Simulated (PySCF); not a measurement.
# C3H11NSi2: what the fields show

```yaml
atoms:
  - { symbol: C, position_ang: [-1.7067, -1.3528, -0.3956] }
  - { symbol: Si, position_ang: [-0.5539, 0.0528, 0.1390] }
  - { symbol: N, position_ang: [-1.5194, 1.1752, 1.0342] }
  - { symbol: C, position_ang: [0.6108, 0.7154, -1.2489] }
  - { symbol: Si, position_ang: [2.1737, 0.2171, -0.2585] }
  - { symbol: C, position_ang: [1.0211, -0.4249, 1.1276] }
  - { symbol: H, position_ang: [-2.4369, -1.0094, -1.1209] }
  - { symbol: H, position_ang: [-2.2460, -1.7531, 0.4555] }
  - { symbol: H, position_ang: [-1.1468, -2.1631, -0.8487] }
  - { symbol: H, position_ang: [-1.0729, 1.9901, 1.4216] }
  - { symbol: H, position_ang: [-2.4345, 1.4151, 0.6899] }
  - { symbol: H, position_ang: [0.5159, 0.2285, -2.2158] }
  - { symbol: H, position_ang: [0.5268, 1.7837, -1.4349] }
  - { symbol: H, position_ang: [3.0255, 1.3476, 0.1247] }
  - { symbol: H, position_ang: [2.9891, -0.8182, -0.8993] }
  - { symbol: H, position_ang: [1.1230, -1.4846, 1.3434] }
  - { symbol: H, position_ang: [1.1242, 0.0927, 2.0768] }
```

Geometry: GFN2-xTB.

Level of theory: B3LYP/def2-SVPD, SCF density, gas phase in PySCF.

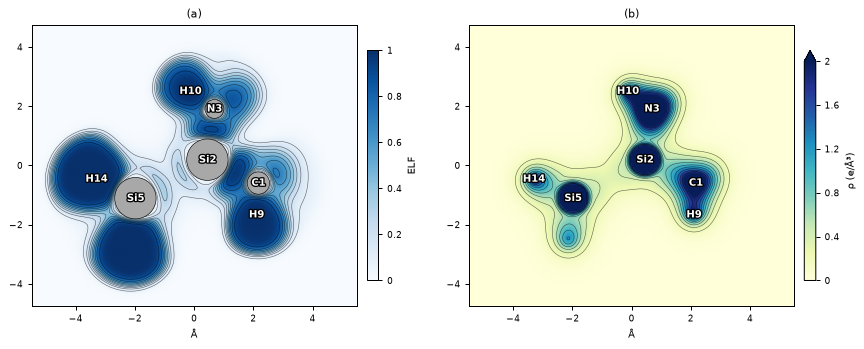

Figure 1. (a) electron localisation function; (b) electron density on the plane of atoms C1, Si2 and N3. Grey discs cover the atomic cores in the ELF map.

What does the map show?

Answer. Atoms in the plane: C, Si, N and H. Si–N (1.73 Å): ρ at the midpoint is about 1.1 e/Å³; the ELF peaks at about 0.90 between the atoms (a polar covalent bond). C–Si (1.89 Å): ρ is about 0.94 e/Å³ halfway; the ELF peaks at about 0.95 between the atoms (a shared electron pair). N–H (1.01 Å): the density is about 2.8 e/Å³ at the midpoint; the ELF climbs to about 1 towards the hydrogen, as it does in any bond to H: an ordinary covalent bond to hydrogen. C–H (1.08 Å): the density is about 1.9 e/Å³ at the midpoint; the ELF climbs to about 1 towards the hydrogen (an ordinary covalent bond to hydrogen). Si–H (1.47 Å): the density is about 0.78 e/Å³ at the midpoint; the ELF climbs to about 1 towards the hydrogen.

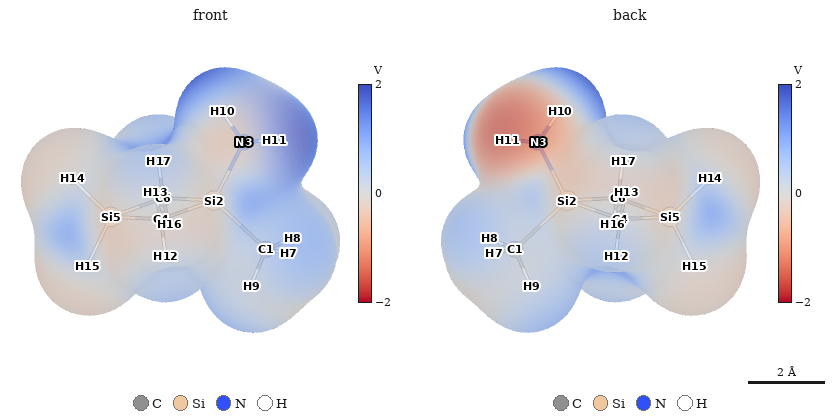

Figure 2. The electrostatic potential painted on the density surface at 0.002 e/bohr³, seen from the front and from behind; the colour scale runs from red (negative) to blue (positive).

Which sites attract a positive test charge, and which a negative one?

Answer. A positive charge is drawn to the negative regions and a negative charge to the positive ones. The most negative region (about −1.3 V, or −30 kcal/mol for a unit charge) lies over N3, the most positive (about +1.6 V, or +37 kcal/mol for a unit charge) over H10 and H11. N3 is a likely acceptor of a hydrogen bond.

What dipole moment does the calculation give?

Answer. Its dipole moment is 1.25 D.

Timing: the TDDFT B3LYP/def2-SVPD run behind this (17 atoms in its input) took 1.8 min (wall time) on one thread of Intel Xeon at 2.5 GHz, with a peak memory of 0.86 GiB. The host was shared with other jobs.
